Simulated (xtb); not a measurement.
# Geometry relaxation, with input and output: C₃H₅F₂ (part 1 of 4)

C₃H₅F₂, multiplicity 2, computed with GFN0-xTB (xtb 6.7.1 later snapshot).

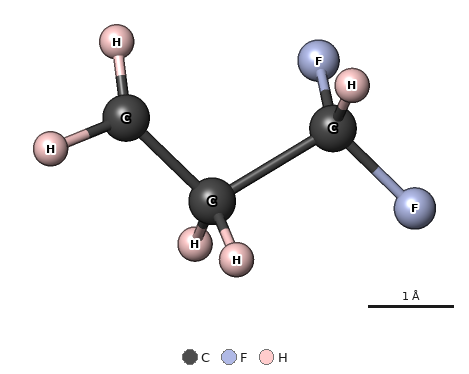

**Figure 1.** The starting structure (ball-and-stick view, seen at a tilt).

Input (coord):
```
$coord
     -2.420512398511      1.147196038477     -0.113421362000  c
     -0.086549456508      0.398977876692      1.218759966816  c
      1.831522559987     -0.958847035635     -0.946639404870  c
      0.814188500795     -3.067063294790     -1.758994871324  f
      4.080636798994     -1.462421253325      0.283307740604  f
     -3.644280139557      2.691858172746      0.741547428564  h
     -3.258757112872      0.199120441752     -1.446660937446  h
     -0.326280112678     -1.151901456527      2.683826836716  h
      0.999098202090      1.825569922695      1.927312777245  h
      2.082837237301      0.318324365693     -2.359587628253  h
$end
```

Hardware: 1 thread of Arm Neoverse V2, 24 GiB of memory available, shared host.

Launched with:
```bash
xtb coord --gfn 0 --opt tight --uhf 1 | tee xtb.out
```

The program's output:
```
* xtb version 6.7.1
   ID    Z sym.   atoms
    1    6 c      1-3
    2    9 f      4, 5
    3    1 h      6-10

           -------------------------------------------------
          |                Calculation Setup                |
           -------------------------------------------------

          program call               : xtb coord --gfn 0 --opt tight --uhf 1
          coordinate file            : coord
          omp threads                :                     1

           -------------------------------------------------
          |                 G F N 0 - x T B                 |
           -------------------------------------------------

      * Hamiltonian:
        H0-scaling (s, p, d)           2.000000    2.486800    2.270000
        zeta-weighting                 1.000000
      * Dispersion:
        s8                             2.850000
        a1                             0.800000
        a2                             4.600000
        s9                             0.000000
      * Repulsion:
        kExp                           1.500000
        rExp                           1.000000
      * Coulomb:
        alpha                          0.000000
        third order                    atomic
        anisotropic                    false
      * Polar bond correction:
        rad-shift                      0.053700
        strength                      -0.012900
        en-exp                         3.484700
        en-scale                       0.509700

          ...................................................
          :                      SETUP                      :
          :.................................................:
          :  # basis functions                  30          :
          :  # atomic orbitals                  30          :
          :  # shells                           20          :
          :  # electrons                        31          :
          :  electronic temp.          300.0000000     K    :
          :  accuracy                    1.0000000          :
          :  -> integral cutoff          0.2500000E+02      :
          :  -> integral neglect         0.1000000E-07      :
          ...................................................
  Checking positiv definite overlap ...  done.

         #    Occupation            Energy/Eh            Energy/eV
      -------------------------------------------------------------
         1        2.0000           -0.8245686             -22.4377
       ...           ...                  ...                  ...
        10        2.0000           -0.4853397             -13.2068
        11        2.0000           -0.4759540             -12.9514
        12        2.0000           -0.4404020             -11.9839
        13        2.0000           -0.4368408             -11.8870
        14        2.0000           -0.4354049             -11.8480
        15        2.0000           -0.4203803             -11.4391
        16        1.0000           -0.3612914              -9.8312 (HOMO)
        17                         -0.1531365              -4.1671 (LUMO)
        18                         -0.1277687              -3.4768
        19                         -0.1016049              -2.7648
        20                         -0.0976924              -2.6583
        21                         -0.0830887              -2.2610
       ...                                ...                  ...
        30                          0.6296833              17.1346
      -------------------------------------------------------------
                  HL-Gap            0.2081548 Eh            5.6642 eV
             Fermi-level            0.0000000 Eh            0.0000 eV

 EHT (total)                   0 d,  0 h,  0 min,  0.001 sec
 EHT setup                      ...        0 min,  0.000 sec (  2.855%)
 Coordination number            ...        0 min,  0.000 sec (  1.494%)
 EEQ model density              ...        0 min,  0.000 sec (  1.841%)
 D4 Dispersion                  ...        0 min,  0.000 sec (  6.167%)
 Integral evaluation            ...        0 min,  0.000 sec ( 25.062%)
 Cholesky factorization         ...        0 min,  0.000 sec (  1.980%)
 Zeroth order Hamiltonian       ...        0 min,  0.000 sec ( 16.170%)
 Gradient calculation           ...        0 min,  0.000 sec ( 38.211%)

         :::::::::::::::::::::::::::::::::::::::::::::::::::::
         ::                     SUMMARY                     ::
         :::::::::::::::::::::::::::::::::::::::::::::::::::::
         :: total energy             -16.749185466776 Eh    ::
         :: gradient norm              0.225194010873 Eh/a0 ::
         :: HOMO-LUMO gap              5.664181489155 eV    ::
         ::.................................................::
         :: H0 energy                -16.847110352343 Eh    ::
         :: repulsion energy           0.189706767504 Eh    ::
         :: electrostat energy        -0.065765805027 Eh    ::
         :: -> Gsolv                   0.000000000000 Eh    ::
         ::    -> Gsasa                0.000000000000 Eh    ::
         ::    -> Gshift               0.000000000000 Eh    ::
         :: dispersion energy         -0.001985733901 Eh    ::
         :: short-range corr.         -0.024030343010 Eh    ::
         :: add. restraining           0.000000000000 Eh    ::
         :: total charge               0.000000000000 e     ::
         :::::::::::::::::::::::::::::::::::::::::::::::::::::

      -----------------------------------------------------------
     |                   =====================                   |
     |                        A N C O P T                        |
     |                   =====================                   |
     |               Approximate Normal Coordinate               |
     |                Rational Function Optimizer                |
      -----------------------------------------------------------

          ...................................................
          :                      SETUP                      :
          :.................................................:
          :   optimization level             tight          :
          :   max. optcycles                   200          :
          :   ANC micro-cycles                  20          :
          :   degrees of freedom                24          :
          :.................................................:
          :   RF solver                   davidson          :
          :   write xtbopt.log                true          :
          :   linear?                        false          :
          :   energy convergence         0.1000000E-05 Eh   :
          :   grad. convergence          0.8000000E-03 Eh/α :
          :   maximum RF displ.          1.0000000          :
          :   Hlow (freq-cutoff)         0.1000000E-01      :
          :   Hmax (freq-cutoff)         5.0000000          :
          :   S6 in model hess.         20.0000000          :
          ...................................................

generating ANC from exact Hessian ...
Using Lindh-Hessian (1995)
 Shifting diagonal of input Hessian by    2.0521593142393928E-003
 Lowest  eigenvalues of input Hessian
    0.000000    0.000000    0.000000    0.000000    0.000000    0.000000
    0.010000    0.011055    0.012919    0.030383    0.040272    0.044999
    0.053646    0.065760    0.069335    0.115089    0.152487    0.202699
 Highest eigenvalues
    0.992546    1.208043    1.249271    1.493599    1.579115    1.775035

........................................................................
.............................. CYCLE    1 ..............................
........................................................................
     Diagonalization            ...        0 min,  0.000 sec
 * total energy  :   -16.7491855 Eh     change        0.0000000E+00 Eh
   gradient norm :     0.2251940 Eh/α   predicted     0.0000000E+00 (   0.00%)
   displ. norm   :     0.2602120 α      lambda       -0.4225325E-01
   maximum displ.:     0.1103727 α      in ANC's #9, #21, #23, ...

........................................................................
.............................. CYCLE    2 ..............................
........................................................................
     Diagonalization            ...        0 min,  0.000 sec
 * total energy  :   -16.7761563 Eh     change       -0.2697083E-01 Eh
   gradient norm :     0.0747623 Eh/α   predicted    -0.2255711E-01 ( -16.36%)
   displ. norm   :     0.2016912 α      lambda       -0.1018962E-01
   maximum displ.:     0.0902080 α      in ANC's #9, #4, #6, ...

........................................................................
.............................. CYCLE    3 ..............................
........................................................................
     Diagonalization            ...        0 min,  0.000 sec
 * total energy  :   -16.7816601 Eh     change       -0.5503827E-02 Eh
   gradient norm :     0.0197413 Eh/α   predicted    -0.5302067E-02 (  -3.67%)
   displ. norm   :     0.1011675 α      lambda       -0.5060425E-03
   maximum displ.:     0.0791314 α      in ANC's #2, #1, #7, ...

........................................................................
.............................. CYCLE    4 ..............................
........................................................................
     Diagonalization            ...        0 min,  0.000 sec
 * total energy  :   -16.7819903 Eh     change       -0.3301621E-03 Eh
   gradient norm :     0.0113045 Eh/α   predicted    -0.2556120E-03 ( -22.58%)
   displ. norm   :     0.1081558 α      lambda       -0.3288516E-03
   maximum displ.:     0.0869957 α      in ANC's #2, #4, #5, ...

........................................................................
.............................. CYCLE    5 ..............................
........................................................................
     Diagonalization            ...        0 min,  0.000 sec
 * total energy  :   -16.7821637 Eh     change       -0.1733627E-03 Eh
   gradient norm :     0.0074875 Eh/α   predicted    -0.1663504E-03 (  -4.04%)
   displ. norm   :     0.0753182 α      lambda       -0.1173945E-03
   maximum displ.:     0.0661350 α      in ANC's #2, #6, #5, ...

........................................................................
.............................. CYCLE    6 ..............................
........................................................................
     Diagonalization            ...        0 min,  0.000 sec
 * total energy  :   -16.7822473 Eh     change       -0.8363188E-04 Eh
   gradient norm :     0.0057933 Eh/α   predicted    -0.5902939E-04 ( -29.42%)
   displ. norm   :     0.1150219 α      lambda       -0.1178172E-03
   maximum displ.:     0.0980565 α      in ANC's #2, #4, #5, ...

........................................................................
.............................. CYCLE    7 ..............................
........................................................................
     Diagonalization            ...        0 min,  0.000 sec
 * total energy  :   -16.7823373 Eh     change       -0.8998189E-04 Eh
   gradient norm :     0.0050626 Eh/α   predicted    -0.5969076E-04 ( -33.66%)
   displ. norm   :     0.2107775 α      lambda       -0.1521728E-03
   maximum displ.:     0.1887432 α      in ANC's #2, #3, #4, ...

........................................................................
.............................. CYCLE    8 ..............................
........................................................................
     Diagonalization            ...        0 min,  0.000 sec
 * total energy  :   -16.7824525 Eh     change       -0.1151897E-03 Eh
   gradient norm :     0.0062013 Eh/α   predicted    -0.7946886E-04 ( -31.01%)
   displ. norm   :     0.2485355 α      lambda       -0.1771481E-03
   maximum displ.:     0.2181919 α      in ANC's #2, #3, #1, ...

........................................................................
.............................. CYCLE    9 ..............................
........................................................................
     Diagonalization            ...        0 min,  0.000 sec
 * total energy  :   -16.7825646 Eh     change       -0.1121422E-03 Eh
   gradient norm :     0.0063798 Eh/α   predicted    -0.9404547E-04 ( -16.14%)
   displ. norm   :     0.1278302 α      lambda       -0.1420621E-03
   maximum displ.:     0.1089998 α      in ANC's #2, #3, #16, ...

........................................................................
.............................. CYCLE   10 ..............................
........................................................................
     Diagonalization            ...        0 min,  0.000 sec
 * total energy  :   -16.7826723 Eh     change       -0.1077039E-03 Eh
   gradient norm :     0.0070281 Eh/α   predicted    -0.7219172E-04 ( -32.97%)
   displ. norm   :     0.2112528 α      lambda       -0.1944129E-03
   maximum displ.:     0.1741692 α      in ANC's #2, #3, #16, ...

........................................................................
.............................. CYCLE   11 ..............................
........................................................................
     Diagonalization            ...        0 min,  0.000 sec
 * total energy  :   -16.7828085 Eh     change       -0.1362392E-03 Eh
   gradient norm :     0.0075851 Eh/α   predicted    -0.1015439E-03 ( -25.47%)
   displ. norm   :     0.1143645 α      lambda       -0.1734725E-03
   maximum displ.:     0.0648269 α      in ANC's #3, #2, #16, ...

........................................................................
.............................. CYCLE   12 ..............................
........................................................................
     Diagonalization            ...        0 min,  0.000 sec
 * total energy  :   -16.7828271 Eh     change       -0.1855049E-04 Eh
   gradient norm :     0.0089043 Eh/α   predicted    -0.8787157E-04 ( 373.69%)
   displ. norm   :     0.4591207 α      lambda       -0.4533918E-03
   maximum displ.:     0.3586313 α      in ANC's #2, #3, #16, ...

........................................................................
.............................. CYCLE   13 ..............................
........................................................................
     Diagonalization            ...        0 min,  0.000 sec
 * total energy  :   -16.7824648 Eh     change        0.3622548E-03 Eh
   gradient norm :     0.0271488 Eh/α   predicted    -0.2744776E-03 (-175.77%)
   displ. norm   :     0.3015171 α      lambda       -0.1513348E-02
   maximum displ.:     0.2249990 α      in ANC's #2, #3, #16, ...
```

Run time: the xtb run behind this (10 atoms in its input) needed 0.05 s (wall time) on one thread of Arm Neoverse V2. The machine was shared with other jobs, which can slow a run.
